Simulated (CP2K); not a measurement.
# GeH3O (SMILES [O][GeH3]) at UBLYP-D3(BJ)/DZVP-MOLOPT-SR-GTH (core potential)

What is the vertical doublet–quartet gap of GeH3O at UBLYP-D3(BJ)/DZVP-MOLOPT-SR-GTH (core potential)? 

Program for the calculation: CP2K 2026.2.

4 further runs of the same task are left out: 2 that didn't finish, 2 set aside as unsound or not needed. Runs told in other sessions of the task aren't counted.

### Step 1. Starting point

GeH3O has 5 atoms, charge 0, and is taken as a doublet. As SMILES, `[O][GeH3]`. Geometry: relaxed at PBE0-D4/def2-TZVP.

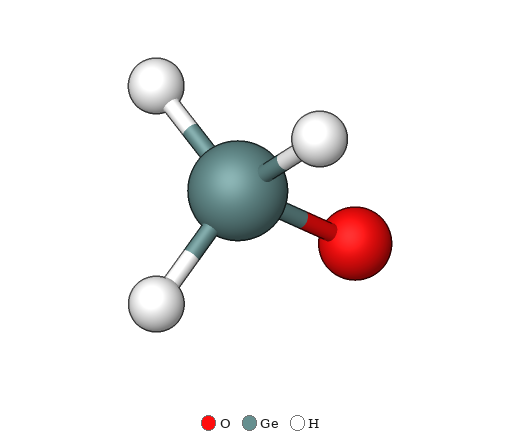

The structure, seen from a chosen angle (oxygen red, germanium teal, hydrogen white).

### Step 2. The energy at UBLYP-D3(BJ)/DZVP-MOLOPT-SR-GTH (core potential)

File molecule.xyz:

```xyz
5

O     -1.443900     0.418600     0.777300
Ge     0.072300    -0.056300    -0.056900
H     -0.162200    -0.091200    -1.574700
H      0.548000    -1.418100     0.471500
H      1.035700     1.073400     0.341400
```

File mol.inp:

```
&FORCE_EVAL
 METHOD QS
 &DFT
  BASIS_SET_FILE_NAME BASIS_MOLOPT
  POTENTIAL_FILE_NAME GTH_POTENTIALS
  CHARGE 0
  MULTIPLICITY 2
  UKS T
  &QS
   METHOD GPW
   EPS_DEFAULT 1.0E-10
  &END
  &MGRID
   CUTOFF 400
   REL_CUTOFF 50
   NGRIDS 4
  &END
  &POISSON
   PERIODIC NONE
   POISSON_SOLVER MULTIPOLE
  &END
  &SCF
   SCF_GUESS ATOMIC
   EPS_SCF 1.0E-05
   MAX_SCF 40
   &OT ON
    MINIMIZER DIIS
    PRECONDITIONER FULL_ALL
   &END
   &OUTER_SCF
    EPS_SCF 1.0E-05
    MAX_SCF 2
   &END
  &END
  &XC
   &XC_FUNCTIONAL BLYP
   &END
   &VDW_POTENTIAL
    POTENTIAL_TYPE PAIR_POTENTIAL
    &PAIR_POTENTIAL
     TYPE DFTD3(BJ)
     PARAMETER_FILE_NAME dftd3.dat
     REFERENCE_FUNCTIONAL BLYP
     R_CUTOFF 15
    &END
   &END
  &END
  &PRINT
   &MOMENTS
    PERIODIC F
    REFERENCE COM
    MAX_MOMENT 1
   &END
   &MO_CUBES
    NLUMO 2
    NHOMO -1
    WRITE_CUBE F
   &END
   &HIRSHFELD OFF
   &END
  &END
 &END
 &SUBSYS
  &CELL
   ABC [angstrom] 9.5 9.5 9.4
   PERIODIC NONE
  &END
  &TOPOLOGY
   COORD_FILE_NAME molecule.xyz
   COORD_FILE_FORMAT XYZ
   &CENTER_COORDINATES
   &END
  &END
  &KIND O
   BASIS_SET DZVP-MOLOPT-SR-GTH-q6
   POTENTIAL GTH-BLYP-q6
  &END
  &KIND Ge
   BASIS_SET DZVP-MOLOPT-SR-GTH-q4
   POTENTIAL GTH-BLYP-q4
  &END
  &KIND H
   BASIS_SET DZVP-MOLOPT-SR-GTH-q1
   POTENTIAL GTH-BLYP-q1
  &END
 &END
&END

&GLOBAL
 PROJECT_NAME mol
 RUN_TYPE ENERGY
 PRINT_LEVEL MEDIUM
&END
```

Started as:

```console
OMP_NUM_THREADS=1 cp2k.psmp -i mol.inp > mol.out 2>&1
```

Output (excerpt; [...] marks lines left out):

```text
CP2K| version string:                                       CP2K version 2026.2
[...]
 GLOBAL| Method name                                                        CP2K
[...]
 GLOBAL| Run type                                                         ENERGY
[...]
 DFT| Spin unrestricted (spin-polarized) Kohn-Sham calculation               UKS
 DFT| Multiplicity                                                             2
[...]
 DFT| Charge                                                                   0
[...]
 FUNCTIONAL| BECKE88:
 FUNCTIONAL| LYP:
[...]
 QS| Method:                                                                 GPW
[...]
 QS| Density cutoff [a.u.]:                                                200.0
[...]
 QS| Relative density cutoff [a.u.]:                                        25.0
[...]
                             - Atoms:                                          5
[...]
                             - Spherical basis functions:                     41
[...]
 Number of electrons:                                                          7
[...]
     1 OT DIIS     0.15E+00    3.0     0.11158140       -20.7571658302 -2.08E+01
[...]
    29 OT DIIS     0.15E+00    3.6     0.00000355       -21.5899420670 -3.20E-07
  *** SCF run converged in    29 steps ***
[...]
  Overlap energy of the core charge distribution:               0.00000197315622
  Self energy of the core charge distribution:                -54.30945437386426
  Core Hamiltonian energy:                                     15.21409100325691
  Hartree energy:                                              23.14531010420749
  Exchange-correlation energy:                                 -5.63527879257999
  Dispersion energy:                                           -0.00461198119210
  Total energy:                                               -21.58994206701573
[...]
                     Mulliken Population Analysis
 #  Atom  Element  Kind  Atomic population (alpha,beta) Net charge  Spin moment
       1     O        1         3.695661     2.743578    -0.439239     0.952083
       2     Ge       2         1.847524     1.888169     0.264307    -0.040645
       3     H        3         0.476370     0.469575     0.054055     0.006795
       4     H        3         0.479724     0.465135     0.055142     0.014589
       5     H        3         0.500722     0.433543     0.065735     0.067179
 # Total charge and spin        7.000000     6.000000     0.000000     1.000000
[...]
  Dipole moment [Debye]
    X=  0.2087202E+01 Y= -0.6123016E+00 Z= -0.1097277E+01  Total=      2.4362558
[...]
 HOMO - LUMO gap [eV] :    1.059381
 ENERGY| Total FORCE_EVAL ( QS ) energy [hartree]            -21.589942067015727
[...]
```

Wall time 7.3 min (1 thread of Intel Xeon Platinum 8259CL at 2.50GHz (Skylake/Cascade Lake), shared host); peak memory 1 GiB.

### Step 3. The quartet at the same level

File gas.inp:

```
&GLOBAL
 PROJECT_NAME gas
 RUN_TYPE ENERGY
 PRINT_LEVEL MEDIUM
&END GLOBAL

&FORCE_EVAL
 METHOD Quickstep
 &DFT
  BASIS_SET_FILE_NAME BASIS_MOLOPT
  POTENTIAL_FILE_NAME GTH_POTENTIALS
  CHARGE 0
  MULTIPLICITY 4
  UNRESTRICTED_KOHN_SHAM T
  &QS
   METHOD GPW
   EPS_DEFAULT 1.0E-10
  &END QS
  &MGRID
   CUTOFF 400
   REL_CUTOFF 50
   NGRIDS 4
  &END MGRID
  &POISSON
   PERIODIC NONE
   POISSON_SOLVER MULTIPOLE
  &END POISSON
  &SCF
   SCF_GUESS ATOMIC
   EPS_SCF 1.0E-05
   MAX_SCF 40
   &OT ON
    MINIMIZER DIIS
    PRECONDITIONER FULL_ALL
   &END OT
   &OUTER_SCF
    EPS_SCF 1.0E-05
    MAX_SCF 2
   &END OUTER_SCF
  &END SCF
  &XC
   &XC_FUNCTIONAL BLYP
   &END XC_FUNCTIONAL
   &VDW_POTENTIAL
    POTENTIAL_TYPE PAIR_POTENTIAL
    &PAIR_POTENTIAL
     TYPE DFTD3(BJ)
     PARAMETER_FILE_NAME dftd3.dat
     REFERENCE_FUNCTIONAL BLYP
     R_CUTOFF 15
    &END PAIR_POTENTIAL
   &END VDW_POTENTIAL
  &END XC
  &PRINT
   &MOMENTS
    PERIODIC F
    REFERENCE COM
    MAX_MOMENT 1
   &END MOMENTS
   &MO_CUBES
    NLUMO 2
    NHOMO -1
    WRITE_CUBE F
   &END MO_CUBES
   &HIRSHFELD OFF
   &END HIRSHFELD
  &END PRINT
 &END DFT
 &SUBSYS
  &CELL
   ABC [angstrom] 9.5 9.5 9.4
   PERIODIC NONE
  &END CELL
  &COORD
   O     -1.443900     0.418600     0.777300
   Ge     0.072300    -0.056300    -0.056900
   H     -0.162200    -0.091200    -1.574700
   H      0.548000    -1.418100     0.471500
   H      1.035700     1.073400     0.341400
  &END COORD
  &TOPOLOGY
   &CENTER_COORDINATES
   &END CENTER_COORDINATES
  &END TOPOLOGY
  &KIND O
   BASIS_SET DZVP-MOLOPT-SR-GTH-q6
   POTENTIAL GTH-BLYP-q6
  &END KIND
  &KIND Ge
   BASIS_SET DZVP-MOLOPT-SR-GTH-q4
   POTENTIAL GTH-BLYP-q4
  &END KIND
  &KIND H
   BASIS_SET DZVP-MOLOPT-SR-GTH-q1
   POTENTIAL GTH-BLYP-q1
  &END KIND
 &END SUBSYS
&END FORCE_EVAL
```

Started as:

```console
OMP_NUM_THREADS=1 cp2k.psmp gas.inp > gas.out
```

Output (excerpt; [...] marks lines left out):

```text
CP2K| version string:                                       CP2K version 2026.2
[...]
 GLOBAL| Method name                                                        CP2K
[...]
 GLOBAL| Run type                                                         ENERGY
[...]
 DFT| Spin unrestricted (spin-polarized) Kohn-Sham calculation               UKS
 DFT| Multiplicity                                                             4
[...]
 DFT| Charge                                                                   0
[...]
 FUNCTIONAL| BECKE88:
 FUNCTIONAL| LYP:
[...]
 QS| Method:                                                                 GPW
[...]
 QS| Density cutoff [a.u.]:                                                200.0
[...]
 QS| Relative density cutoff [a.u.]:                                        25.0
[...]
                             - Atoms:                                          5
[...]
                             - Spherical basis functions:                     41
[...]
 Number of electrons:                                                          8
[...]
     1 OT DIIS     0.15E+00    3.7     0.12322085       -20.4071162872 -2.04E+01
[...]
    25 OT DIIS     0.15E+00    3.8     0.00000862       -21.3660521929 -3.43E-08
  *** SCF run converged in    25 steps ***
[...]
  Overlap energy of the core charge distribution:               0.00000197315622
  Self energy of the core charge distribution:                -54.30945437386426
  Core Hamiltonian energy:                                     15.26583891840331
  Hartree energy:                                              23.23826452132202
  Exchange-correlation energy:                                 -5.55609125067851
  Dispersion energy:                                           -0.00461198119210
  Total energy:                                               -21.36605219285331
[...]
  Dipole moment [Debye]
    X=  0.5292868E-01 Y=  0.1076762E+00 Z=  0.4462983E-01  Total=      0.1280134
[...]
 WARNING : did not converge in ot_eigensolver
 number of iterations          299  exceeded maximum
 current gradient / target gradient   3.9104148548645692E-005  /    1.0000000000000001E-005
[...]
 HOMO - LUMO gap [eV] :    1.992729
 ENERGY| Total FORCE_EVAL ( QS ) energy [hartree]            -21.366052192853314
[...]
```

Run time: 1.7 min. Hardware: 1 thread of Intel Xeon Platinum 8259CL at 2.50GHz (Skylake/Cascade Lake), shared host; peak memory 1 GiB.

### Step 4. Summary of results

At UBLYP-D3(BJ)/DZVP-MOLOPT-SR-GTH (core potential):

| quantity | value |
| --- | --- |
| doublet: total energy | -21.58994 Eh |
| doublet: dipole moment | 2.44 D |
| doublet: HOMO energy (highest over α and β) | -6.18 eV |
| doublet: LUMO energy (lowest over α and β) | -5.12 eV |
| doublet: dispersion energy | -12.11 kJ/mol |
| doublet: ⟨S²⟩ | 0.753 |
| quartet: total energy | -21.36605 Eh |
| quartet: dipole moment | 0.13 D |
| quartet: HOMO energy (highest over α and β) | -0.79 eV |
| quartet: dispersion energy | -12.11 kJ/mol |
| quartet: ⟨S²⟩ | 3.757 |
| vertical energy of the quartet above the doublet | 6.092 eV |

In words: At this shape the quartet lies 6.09 eV (140 kcal/mol) above the doublet.
